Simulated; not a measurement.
# C5H8O2 (methyl crotonate): PBE/6-31G(d) (spherical functions)

Aim: the vertical singlet–triplet gap of C5H8O2 (methyl crotonate) at PBE/6-31G* (spherical functions), from 2 runs. 

Program for the calculation: unnamed code.

44 further runs of the same task are left out: 44 set aside as unsound or not needed. Runs told in other sessions of the task aren't counted.

## 1. Starting point

The species is C5H8O2 (15 atoms), meant as a singlet with charge 0. SMILES: `C/C=C/C(=O)OC`. The coordinates come from a PBE0-D4/def2-TZVP relaxation. This is one conformer, not always the lowest.

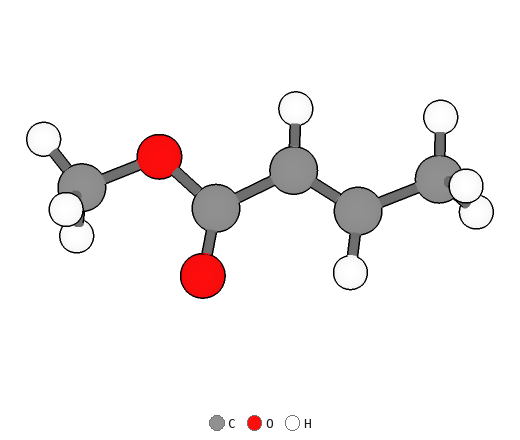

Viewed from a chosen angle; carbon grey, oxygen red, hydrogen white.

## 2. The energy at PBE/6-31G(d) (spherical functions)

Contents of run.yaml:

```yaml
crystal:
  periodic: [false, false, false]
  atoms:
    - {symbol: C, position_ang: [-2.707990, 0.668970, 1.083830]}
    - {symbol: C, position_ang: [-1.371070, 0.795220, 0.454750]}
    - {symbol: C, position_ang: [-0.510950, -0.202410, 0.273100]}
    - {symbol: C, position_ang: [0.793170, 0.039550, -0.365540]}
    - {symbol: O, position_ang: [1.201160, 1.099360, -0.768330]}
    - {symbol: O, position_ang: [1.499590, -1.100050, -0.449540]}
    - {symbol: C, position_ang: [2.779700, -0.972280, -1.054180]}
    - {symbol: H, position_ang: [-2.782810, 1.320650, 1.960210]}
    - {symbol: H, position_ang: [-3.490350, 0.995260, 0.391170]}
    - {symbol: H, position_ang: [-2.920720, -0.355520, 1.392210]}
    - {symbol: H, position_ang: [-1.065270, 1.781880, 0.112720]}
    - {symbol: H, position_ang: [-0.731670, -1.218110, 0.582720]}
    - {symbol: H, position_ang: [3.404900, -0.278700, -0.489660]}
    - {symbol: H, position_ang: [3.214740, -1.969360, -1.046130]}
    - {symbol: H, position_ang: [2.687560, -0.604470, -2.077320]}
basis:
  gaussian:
    orbitals: 6-31G_st_-spherical.json
output: {orbitals: {seedname: orbitals}}
magnetization:
  spin_polarized: false
  initial_magnetization: 0
hamiltonian:
  xc: pbe
accuracy: high
```

The basis set 6-31G* is read from a file made from the Basis Set Exchange's data (not shown).

Command:

```
dft run run.yaml --threads 1 --pin off --max-ram 3480MiB --events-out events.jsonl --progress --plain --runs-dir runs
```

What it wrote:

```text
Warning: RAYON_NUM_THREADS=1 ignored (pool sized by the plan → 1); use --threads N
Functional definition: PBE
  name "PBE"
  parameter kappa = 0.804
  parameter beta = 0.06672455060314922
  exchange = pbe_x(kappa = kappa, mu = beta*pi^2/3)
  correlation = pbe_c(beta = beta)
2827 factors; integrals over basis functions are off by at most 1.5e-8 eV
mean field evaluation 1: about -9386.3203 eV, gradient 7.2e1 eV
mean field evaluation 2: about -9370.4175 eV, gradient 1.1e2 eV
mean field evaluation 4: about -9397.5799 eV, gradient 7.9e0 eV
mean field evaluation 8: about -9397.6797 eV, gradient 9.8e-1 eV
mean field evaluation 16: about -9397.6818 eV, gradient 1.2e-4 eV
mean field -9397.68183428 eV, -345.3584374321 hartree, gradient 7.7e-8 eV, S^2 0.000000; 0 other end points of the search recorded, 0 dependent functions left out
reference -9397.68183706 eV, -345.3584375343 hartree; 27, 27 occupied and 87, 87 virtual orbitals, 2827 factors
Total energy: -9397.68183706 eV, -345.3584375343 hartree
```

Wall time 11 s (1 thread of Arm Neoverse V2, shared host); peak memory 0.37 GiB.

## 3. The triplet

Contents of input.yaml:

```yaml
crystal:
  periodic: [false, false, false]
  atoms:
    - {symbol: C, position_ang: [-2.707990, 0.668970, 1.083830]}
    - {symbol: C, position_ang: [-1.371070, 0.795220, 0.454750]}
    - {symbol: C, position_ang: [-0.510950, -0.202410, 0.273100]}
    - {symbol: C, position_ang: [0.793170, 0.039550, -0.365540]}
    - {symbol: O, position_ang: [1.201160, 1.099360, -0.768330]}
    - {symbol: O, position_ang: [1.499590, -1.100050, -0.449540]}
    - {symbol: C, position_ang: [2.779700, -0.972280, -1.054180]}
    - {symbol: H, position_ang: [-2.782810, 1.320650, 1.960210]}
    - {symbol: H, position_ang: [-3.490350, 0.995260, 0.391170]}
    - {symbol: H, position_ang: [-2.920720, -0.355520, 1.392210]}
    - {symbol: H, position_ang: [-1.065270, 1.781880, 0.112720]}
    - {symbol: H, position_ang: [-0.731670, -1.218110, 0.582720]}
    - {symbol: H, position_ang: [3.404900, -0.278700, -0.489660]}
    - {symbol: H, position_ang: [3.214740, -1.969360, -1.046130]}
    - {symbol: H, position_ang: [2.687560, -0.604470, -2.077320]}
basis:
  gaussian:
    orbitals: 6-31G_st_-spherical.json
hamiltonian:
  xc: {name: PBE}
magnetization:
  spin_polarized: true
  initial_magnetization: 2
accuracy: high
output: {orbitals: {seedname: orbitals}}
```

The basis set 6-31G* is read from a file made from the Basis Set Exchange's data (not shown).

Command:

```
dft run input.yaml --threads 1 --pin off --max-ram 3480MiB --events-out events.jsonl --progress --plain --runs-dir runs
```

What it wrote:

```text
Warning: RAYON_NUM_THREADS=1 ignored (pool sized by the plan → 1); use --threads N
[... 6 set-up lines as earlier in the session ...]
2827 factors; integrals over basis functions are off by at most 1.5e-8 eV
mean field evaluation 1: about -9381.4316 eV, gradient 5.1e1 eV
mean field evaluation 2: about -9349.2799 eV, gradient 9.8e1 eV
mean field evaluation 4: about -9389.0053 eV, gradient 2.7e1 eV
mean field evaluation 8: about -9393.7392 eV, gradient 1.9e0 eV
mean field evaluation 16: about -9393.7418 eV, gradient 5.7e-3 eV
mean field evaluation 32: about -9393.7418 eV, gradient 3.8e-7 eV
mean field -9393.74178781 eV, -345.2136433953 hartree, gradient 4.0e-8 eV, S^2 2.005316; 4 other end points of the search recorded, 0 dependent functions left out
reference -9393.74179062 eV, -345.2136434984 hartree; 28, 26 occupied and 86, 88 virtual orbitals, 2827 factors
Total energy: -9393.74179062 eV, -345.2136434984 hartree
```

Run time: 30 s. Hardware: 1 thread of Arm Neoverse V2, shared host; peak memory 0.46 GiB.

## 4. Outcome

At PBE/6-31G* (spherical functions):

```
                                        quantity          value
                           singlet: total energy  -345.35844 Eh
                            singlet: HOMO energy       -5.82 eV
                            singlet: LUMO energy       -1.61 eV
                          singlet: HOMO–LUMO gap        4.21 eV
                           triplet: total energy  -345.21364 Eh
     triplet: HOMO energy (highest over α and β)       -2.46 eV
                                   triplet: ⟨S²⟩          2.005
vertical energy of the triplet above the singlet       3.940 eV
```

In words: At this shape the triplet lies 3.94 eV (91 kcal/mol) above the singlet.
